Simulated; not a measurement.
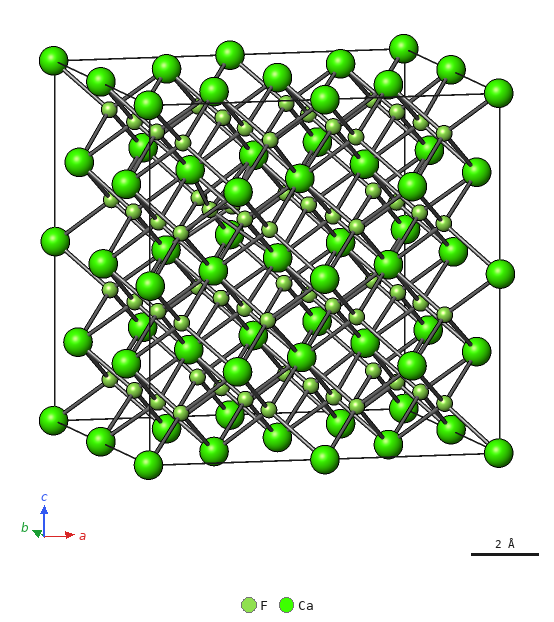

The structure as given in the input (ball-and-stick view of the cell of the calculation, seen slightly off an axis).

## Run report: Ca₃₂F₆₅ (charge +1), geometry relaxation (part 1 of 3)

System: Ca₃₂F₆₅ (defect cell, 97 atoms in the cell, total charge +1).
Method: DFT, PBEsol, PAW, plane waves.

Input
```yaml
crystal:
  lattice:
    - [10.842676, 0.000000, 0.000000]
    - [0.000000, 10.842676, 0.000000]
    - [0.000000, 0.000000, 10.842676]
  atoms:
    - { symbol: F, position: [0.374488, 0.125029, 0.126052] }
    - { symbol: F, position: [0.376168, 0.123749, 0.627101] }
    - { symbol: F, position: [0.373950, 0.621984, 0.125757] }
    - { symbol: F, position: [0.331237, 0.585540, 0.627082] }
    - { symbol: F, position: [0.876927, 0.127428, 0.126645] }
    - { symbol: F, position: [0.873794, 0.124223, 0.627074] }
    - { symbol: F, position: [0.875032, 0.624542, 0.124266] }
    - { symbol: F, position: [0.874544, 0.625529, 0.623972] }
    - { symbol: F, position: [0.125688, 0.377508, 0.124280] }
    - { symbol: F, position: [0.126369, 0.372908, 0.625630] }
    - { symbol: F, position: [0.124486, 0.877685, 0.125322] }
    - { symbol: F, position: [0.128011, 0.875438, 0.625048] }
    - { symbol: F, position: [0.627052, 0.372592, 0.122196] }
    - { symbol: F, position: [0.625751, 0.375234, 0.624835] }
    - { symbol: F, position: [0.624210, 0.872243, 0.125159] }
    - { symbol: F, position: [0.625581, 0.872727, 0.627212] }
    - { symbol: F, position: [0.124746, 0.122151, 0.375711] }
    - { symbol: F, position: [0.128764, 0.123582, 0.876104] }
    - { symbol: F, position: [0.127147, 0.625817, 0.372368] }
    - { symbol: F, position: [0.126119, 0.624391, 0.873051] }
    - { symbol: F, position: [0.624055, 0.121100, 0.376333] }
    - { symbol: F, position: [0.623429, 0.125839, 0.875620] }
    - { symbol: F, position: [0.624994, 0.626296, 0.376003] }
    - { symbol: F, position: [0.623198, 0.624837, 0.876973] }
    - { symbol: F, position: [0.124038, 0.126615, 0.124991] }
    - { symbol: F, position: [0.123765, 0.126128, 0.625308] }
    - { symbol: F, position: [0.125599, 0.623145, 0.126884] }
    - { symbol: F, position: [0.122482, 0.622391, 0.623327] }
    - { symbol: F, position: [0.625332, 0.123723, 0.127523] }
    - { symbol: F, position: [0.624722, 0.124009, 0.626235] }
    - { symbol: F, position: [0.628939, 0.621910, 0.122908] }
    - { symbol: F, position: [0.623750, 0.626516, 0.625813] }
    - { symbol: F, position: [0.373159, 0.375423, 0.376689] }
    - { symbol: F, position: [0.375316, 0.378370, 0.877318] }
    - { symbol: F, position: [0.375760, 0.874958, 0.374686] }
    - { symbol: F, position: [0.376320, 0.871870, 0.876749] }
    - { symbol: F, position: [0.875069, 0.373104, 0.374660] }
    - { symbol: F, position: [0.875542, 0.370819, 0.876892] }
    - { symbol: F, position: [0.875234, 0.875709, 0.374426] }
    - { symbol: F, position: [0.874974, 0.876072, 0.876148] }
    - { symbol: F, position: [0.375047, 0.374093, 0.124972] }
    - { symbol: F, position: [0.374045, 0.375998, 0.625450] }
    - { symbol: F, position: [0.373562, 0.873501, 0.124779] }
    - { symbol: F, position: [0.377651, 0.873417, 0.622848] }
    - { symbol: F, position: [0.874742, 0.372707, 0.128376] }
    - { symbol: F, position: [0.872575, 0.374939, 0.626186] }
    - { symbol: F, position: [0.875889, 0.873930, 0.125305] }
    - { symbol: F, position: [0.876034, 0.874767, 0.625148] }
    - { symbol: F, position: [0.370873, 0.124143, 0.374835] }
    - { symbol: F, position: [0.378242, 0.124060, 0.875905] }
    - { symbol: F, position: [0.373234, 0.624654, 0.374646] }
    - { symbol: F, position: [0.378350, 0.624085, 0.875988] }
    - { symbol: F, position: [0.876199, 0.123692, 0.373472] }
    - { symbol: F, position: [0.874811, 0.124898, 0.877610] }
    - { symbol: F, position: [0.878299, 0.625128, 0.373329] }
    - { symbol: F, position: [0.876473, 0.626765, 0.874920] }
    - { symbol: F, position: [0.127166, 0.379558, 0.376891] }
    - { symbol: F, position: [0.121937, 0.375836, 0.875794] }
    - { symbol: F, position: [0.124743, 0.876545, 0.374763] }
    - { symbol: F, position: [0.122584, 0.877127, 0.875477] }
    - { symbol: F, position: [0.625338, 0.376002, 0.375227] }
    - { symbol: F, position: [0.625756, 0.374334, 0.874044] }
    - { symbol: F, position: [0.621604, 0.876634, 0.376539] }
    - { symbol: F, position: [0.627401, 0.875838, 0.876055] }
    - { symbol: F, position: [0.415157, 0.661680, 0.624398] }
    - { symbol: Ca, position: [0.997441, 0.002486, 0.000145] }
    - { symbol: Ca, position: [0.001570, 0.999202, 0.497962] }
    - { symbol: Ca, position: [0.997263, 0.503528, 0.003332] }
    - { symbol: Ca, position: [0.003336, 0.501003, 0.497514] }
    - { symbol: Ca, position: [0.501309, 0.002734, 0.998759] }
    - { symbol: Ca, position: [0.499718, 0.000195, 0.500583] }
    - { symbol: Ca, position: [0.500061, 0.498305, 0.998968] }
    - { symbol: Ca, position: [0.500639, 0.498486, 0.497731] }
    - { symbol: Ca, position: [0.251235, 0.248447, 0.999299] }
    - { symbol: Ca, position: [0.249820, 0.250431, 0.500900] }
    - { symbol: Ca, position: [0.251759, 0.750680, 0.000392] }
    - { symbol: Ca, position: [0.250078, 0.749846, 0.496986] }
    - { symbol: Ca, position: [0.750075, 0.251535, 0.001364] }
    - { symbol: Ca, position: [0.750778, 0.253577, 0.501045] }
    - { symbol: Ca, position: [0.748977, 0.751738, 0.997591] }
    - { symbol: Ca, position: [0.749374, 0.753252, 0.500706] }
    - { symbol: Ca, position: [0.250717, 0.999175, 0.251389] }
    - { symbol: Ca, position: [0.252286, 0.999460, 0.750617] }
    - { symbol: Ca, position: [0.247652, 0.501414, 0.250931] }
    - { symbol: Ca, position: [0.251422, 0.500952, 0.750483] }
    - { symbol: Ca, position: [0.749914, 0.002463, 0.250831] }
    - { symbol: Ca, position: [0.749317, 0.996324, 0.749850] }
    - { symbol: Ca, position: [0.750304, 0.498081, 0.252826] }
    - { symbol: Ca, position: [0.748998, 0.499815, 0.749712] }
    - { symbol: Ca, position: [0.001066, 0.248007, 0.251748] }
    - { symbol: Ca, position: [0.001601, 0.250303, 0.749890] }
    - { symbol: Ca, position: [0.999386, 0.752105, 0.249206] }
    - { symbol: Ca, position: [0.002206, 0.749279, 0.749128] }
    - { symbol: Ca, position: [0.501765, 0.248874, 0.252300] }
    - { symbol: Ca, position: [0.496817, 0.250935, 0.749359] }
    - { symbol: Ca, position: [0.499309, 0.749961, 0.251176] }
    - { symbol: Ca, position: [0.500712, 0.751556, 0.751628] }
  symmetry: { detect: false }
kpoints:
  mp_grid: { grid: [1, 1, 1], shift: [0.25, 0.25, 0.25] }
hamiltonian:
  xc: pbesol
total_charge: 1
scf:
  occupations: { method: fermi_dirac, width: 0.01 }
relax:
  f_tol: 0.03
  max_steps: 80
  escape_saddle: false
  adjacent_minimum: "off"
output:
  forces: true
  eigenvalues: true
  populations: true
  charged_corrections: { epsilon: 6.8 }
```

Hardware: 1 × NVIDIA H100 80GB HBM3, 4 threads of AMD EPYC, 65 GiB of memory available, shared host.

Launch command:
```bash
dft run in.yaml --threads 4 --pin off --max-ram 61750MiB --runs-dir r --events-out ev --progress --plain --backend cuda --devices 0, --max-vram 37GiB
```

The program's output
```
Pseudopotentials: kind: paw
Functional definition: PBEsol
  exchange = pbesol_x
  correlation = pbesol_c
Crystal: 97 atoms, lattice volume = 1274.704 Å³
Basis set: ecut = 420 eV, 24885 PW (Γ), exchange–correlation on 150×150×150 points (8 copies of the dense FFT grid, shifted against one another)
Bands: 484, of which v1, the nominal top of the filled ones, is band 387 counted from 1 (386 counted from 0)
Symmetry: 1 space group operations
k-points: 1
Non-local potential: F, projectors of the file, l = 0: 2, l = 1: 2, l = 2: 1
Non-local potential: Ca, projectors of the file, l = 0: 3, l = 1: 2, l = 2: 2
PAW form: soft (Blöchl's): semilocal exchange-correlation on the pseudo side does not see the compensation charge
PAW frozen core: F, regenerated for the run's functional, and the local potential with it (the file was generated under x = pbe(κ = 0.804, μ = 0.2195149727645171), c = pbe(β = 0.06672455060314922))
PAW frozen core: Ca, regenerated for the run's functional, and the local potential with it (the file was generated under x = pbe(κ = 0.804, μ = 0.2195149727645171), c = pbe(β = 0.06672455060314922))
PAW one-centre angular grid: F, 110 points (default); XC on 64 Gauss nodes
PAW one-centre angular grid: Ca, 110 points (default); XC on 64 Gauss nodes
Initial density: superposition of atomic densities (neutral atoms scaled as one to the charged cell's electrons: chi_scale 0, normalization atom), corrected by the library's trained network
Initial wavefunctions: pseudopotential atomic-orbital guess
Functional: x = pbesol(κ = 0.804, μ = 0.12345679012345678), c = pbesol(β = 0.046)
SCF iter   1: F=—  HF=-109623.958964 eV  |F-HF|=—  |Δ(HF+E_count)|=         —  Δρ=1.61e-2  dr2=3.36e0  ethr=1.77e-3  ⟨swp⟩=7.0  Hψ=2064  notcnv=0  defer=68
preconditioner: auto → Resta (q_TF=auto, 2.511 Å⁻¹)  ε∞=3.4  [insulator: Δε(μ)=4.444 eV  Ē_g=18.021 eV  σ=0.010 eV  W_gap=1.00  n_scr=340 (ndim 8)  ℏωp=27.7 eV  f_vac=0.112  D(μ)=0.00/eV (n_scr^D=0)  ε∞_Penn≈3.4]
SCF iter   2: F=—  HF=-109622.924270 eV  |F-HF|=—  |Δ(HF+E_count)|=    1.03e0  Δρ=5.19e-3  dr2=5.32e-1  ethr=4.33e-4  ⟨swp⟩=3.0  Hψ=920  notcnv=0  defer=93
SCF iter   3: F=—  HF=-109622.749005 eV  |F-HF|=—  |Δ(HF+E_count)|=   1.75e-1  Δρ=2.61e-3  dr2=1.32e-1  ethr=6.88e-5  ⟨swp⟩=4.0  Hψ=923  notcnv=0  defer=92
SCF iter   4: F=—  HF=-109622.697127 eV  |F-HF|=—  |Δ(HF+E_count)|=   5.19e-2  Δρ=1.14e-3  dr2=1.50e-2  ethr=1.71e-5  ⟨swp⟩=4.0  Hψ=954  notcnv=0  defer=92
SCF iter   5: F=—  HF=-109622.694538 eV  |F-HF|=—  |Δ(HF+E_count)|=   2.59e-3  Δρ=4.04e-4  dr2=1.46e-3  ethr=1.94e-6  ⟨swp⟩=4.0  Hψ=757  notcnv=0  defer=92
SCF iter   6: F=—  HF=-109622.694737 eV  |F-HF|=—  |Δ(HF+E_count)|=   1.99e-4  Δρ=2.03e-4  dr2=3.57e-4  ethr=1.89e-7  ⟨swp⟩=2.0  Hψ=917  notcnv=0  defer=92
SCF iter   7: F=—  HF=-109622.694690 eV  |F-HF|=—  |Δ(HF+E_count)|=   4.69e-5  Δρ=6.26e-5  dr2=2.92e-5  ethr=4.62e-8  ⟨swp⟩=2.0  Hψ=748  notcnv=0  defer=92
SCF iter   8: F=-109622.694705 eV  HF=-109622.694704 eV  |F-HF|=1.25e-6  |Δ(HF+E_count)|=   1.32e-5  Δρ=1.65e-5  dr2=4.01e-6  ethr=2.91e-9  ⟨swp⟩=16.0  Hψ=2767  notcnv=0
SCF 1 converged in 8 iterations: F = -109622.694705 eV  dr2 = 4.01e-6
  greatest PAW one-centre occupation: 0.996 electrons in one spin orbital (limit 2), on the Ca atom at site 84 (counted from 0), in its partial waves of l = 0
relax step   1: F+E_penalty+E_count = -109622.69470486 eV  Δ(F+E_penalty+E_count) = +0.000e0 eV  max|allowed force component| = 7.131e0 eV/Å  Δτ_max = 0.0000 Å  (8 SCF iters, dr2 threshold 2.25e-5 eV, accepted)
Initial density: handed on by an earlier stage of this run
Initial wavefunctions: those handed on with the density
iter 1 solved again at ethr=2.06e-4 eV; its pass at ethr=3.10e-3 eV (dr2=1.59e0 eV) is discarded
SCF iter   1: F=—  HF=-109626.885600 eV  |F-HF|=—  |Δ(HF+E_count)|=         —  Δρ=1.36e-2  dr2=1.61e0  ethr=2.06e-4  ⟨swp⟩=1.0  Hψ=1984  notcnv=0  defer=89
preconditioner: auto → Resta (q_TF=auto, 2.511 Å⁻¹)  ε∞=3.3  [insulator: Δε(μ)=1.327 eV  Ē_g=18.091 eV  σ=0.010 eV  W_gap=1.00  n_scr=340 (ndim 8)  ℏωp=27.7 eV  f_vac=0.109  D(μ)=0.00/eV (n_scr^D=0)  ε∞_Penn≈3.3]
SCF iter   2: F=—  HF=-109626.408029 eV  |F-HF|=—  |Δ(HF+E_count)|=   4.78e-1  Δρ=6.33e-3  dr2=2.88e-1  ethr=2.06e-4  ⟨swp⟩=4.0  Hψ=765  notcnv=0  defer=89
SCF iter   3: F=—  HF=-109626.328434 eV  |F-HF|=—  |Δ(HF+E_count)|=   7.96e-2  Δρ=1.75e-3  dr2=2.67e-2  ethr=3.72e-5  ⟨swp⟩=3.0  Hψ=952  notcnv=0  defer=92
SCF iter   4: F=—  HF=-109626.327729 eV  |F-HF|=—  |Δ(HF+E_count)|=   7.05e-4  Δρ=1.17e-3  dr2=1.07e-2  ethr=3.45e-6  ⟨swp⟩=3.0  Hψ=756  notcnv=0  defer=92
SCF iter   5: F=—  HF=-109626.326173 eV  |F-HF|=—  |Δ(HF+E_count)|=   1.56e-3  Δρ=2.37e-4  dr2=4.62e-4  ethr=1.38e-6  ⟨swp⟩=2.0  Hψ=844  notcnv=0  defer=92
SCF iter   6: F=—  HF=-109626.326405 eV  |F-HF|=—  |Δ(HF+E_count)|=   2.32e-4  Δρ=1.00e-4  dr2=9.74e-5  ethr=5.96e-8  ⟨swp⟩=2.0  Hψ=750  notcnv=0  defer=92
SCF iter   7: F=—  HF=-109626.326511 eV  |F-HF|=—  |Δ(HF+E_count)|=   1.06e-4  Δρ=4.08e-5  dr2=1.52e-5  ethr=1.26e-8  ⟨swp⟩=12.0  Hψ=2600  notcnv=0
SCF iter   8: F=-109626.326519 eV  HF=-109626.326517 eV  |F-HF|=1.72e-6  |Δ(HF+E_count)|=   6.06e-6  Δρ=1.69e-5  dr2=2.69e-6  ethr=1.96e-9  ⟨swp⟩=3.0  Hψ=1500  notcnv=0
SCF 2 converged in 8 iterations: F = -109626.326519 eV  dr2 = 2.69e-6
relax step   2: F+E_penalty+E_count = -109626.32651909 eV  Δ(F+E_penalty+E_count) = -3.632e0 eV  max|allowed force component| = 3.053e0 eV/Å  Δτ_max = 0.1933 Å  (8 SCF iters, dr2 threshold 1.00e-4 eV, accepted)
preconditioner: auto → Resta (q_TF=auto, 2.511 Å⁻¹)  ε∞=3.3  [insulator: Δε(μ)=1.101 eV  Ē_g=18.147 eV  σ=0.010 eV  W_gap=1.00  n_scr=340 (ndim 8)  ℏωp=27.7 eV  f_vac=0.109  D(μ)=0.00/eV (n_scr^D=0)  ε∞_Penn≈3.3]
relax step   3: F+E_penalty+E_count = -109627.66004389 eV  Δ(F+E_penalty+E_count) = -1.334e0 eV  max|allowed force component| = 2.697e0 eV/Å  Δτ_max = 0.2000 Å  (7 SCF iters, dr2 threshold 1.00e-4 eV, accepted)
preconditioner: auto → Resta (q_TF=auto, 2.511 Å⁻¹)  ε∞=3.3  [insulator: Δε(μ)=0.837 eV  Ē_g=18.142 eV  σ=0.010 eV  W_gap=1.00  n_scr=340 (ndim 8)  ℏωp=27.7 eV  f_vac=0.109  D(μ)=0.00/eV (n_scr^D=0)  ε∞_Penn≈3.3]
relax step   4: F+E_penalty+E_count = -109628.46102059 eV  Δ(F+E_penalty+E_count) = -8.010e-1 eV  max|allowed force component| = 9.570e-1 eV/Å  Δτ_max = 0.1959 Å  (8 SCF iters, dr2 threshold 1.00e-4 eV, accepted)
preconditioner: auto → Resta (q_TF=auto, 2.511 Å⁻¹)  ε∞=3.3  [insulator: Δε(μ)=1.177 eV  Ē_g=18.140 eV  σ=0.010 eV  W_gap=1.00  n_scr=340 (ndim 8)  ℏωp=27.7 eV  f_vac=0.109  D(μ)=0.00/eV (n_scr^D=0)  ε∞_Penn≈3.3]
relax step   5: F+E_penalty+E_count = -109628.78293031 eV  Δ(F+E_penalty+E_count) = -3.219e-1 eV  max|allowed force component| = 1.802e-1 eV/Å  Δτ_max = 0.2000 Å  (8 SCF iters, dr2 threshold 1.00e-4 eV, accepted)
preconditioner: auto → Resta (q_TF=auto, 2.511 Å⁻¹)  ε∞=3.3  [insulator: Δε(μ)=0.607 eV  Ē_g=18.153 eV  σ=0.010 eV  W_gap=1.00  n_scr=340 (ndim 8)  ℏωp=27.7 eV  f_vac=0.109  D(μ)=0.00/eV (n_scr^D=0)  ε∞_Penn≈3.3]
relax step   6: F+E_penalty+E_count = -109628.79735399 eV  Δ(F+E_penalty+E_count) = -1.442e-2 eV  max|allowed force component| = 2.695e-1 eV/Å  Δτ_max = 0.0924 Å  (10 SCF iters, dr2 threshold 2.03e-6 eV, accepted)
preconditioner: auto → Resta (q_TF=auto, 2.511 Å⁻¹)  ε∞=3.3  [insulator: Δε(μ)=1.272 eV  Ē_g=18.148 eV  σ=0.010 eV  W_gap=1.00  n_scr=340 (ndim 8)  ℏωp=27.7 eV  f_vac=0.109  D(μ)=0.00/eV (n_scr^D=0)  ε∞_Penn≈3.3]
SCF 7 converged in 8 iterations: F = -109628.805033 eV  dr2 = 2.04e-6
  greatest PAW one-centre occupation: 0.996 electrons in one spin orbital (limit 2), on the Ca atom at site 76 (counted from 0), in its partial waves of l = 0
relax step   7: F+E_penalty+E_count = -109628.80503281 eV  Δ(F+E_penalty+E_count) = -7.679e-3 eV  max|allowed force component| = 1.416e-1 eV/Å  Δτ_max = 0.0480 Å  (8 SCF iters, dr2 threshold 4.54e-6 eV, accepted)
```

Timing: the PBEsol relaxation behind this (97 atoms in its input) took 19 s (wall time) on one NVIDIA H100 GPU, with 4 threads of AMD EPYC 7R13. The machine was shared, and the program was a development build.
